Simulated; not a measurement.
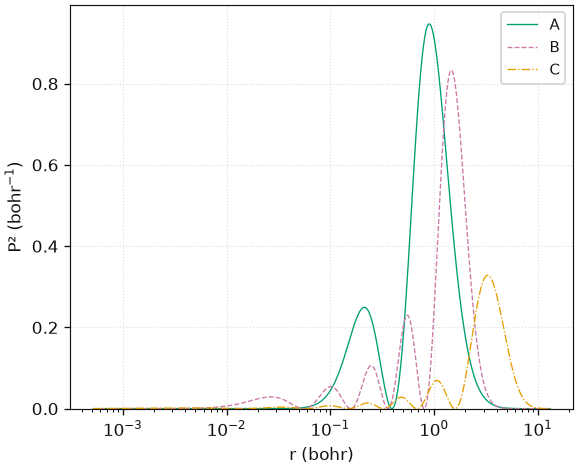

The neutral berkelium atom in the configuration [Rn] 5f9 7s2 (high spin). Theory: scalar-relativistic Kohn-Sham, BP86, spin-polarised, spherical densities, finite nucleus (computed with the in-house radial solver).

The plot shows the radial probability densities P² of 6p up, 5f up and 7s up.

Question: Which curve belongs to which orbital?

Answer: A is 5f up; B is 6p up; C is 7s up. 5f up: outer maximum at 0.897 bohr, ⟨r⟩ = 1.23 bohr, 1 node, eigenvalue −4.79 eV; 6p up: outer maximum at 1.47 bohr, ⟨r⟩ = 1.68 bohr, 4 nodes, eigenvalue −24.6 eV; 7s up: outer maximum at 3.29 bohr, ⟨r⟩ = 3.92 bohr, 6 nodes, eigenvalue −4.21 eV.

Cost: the run behind this needed 0.38 s of wall time on one thread (processor not recorded).
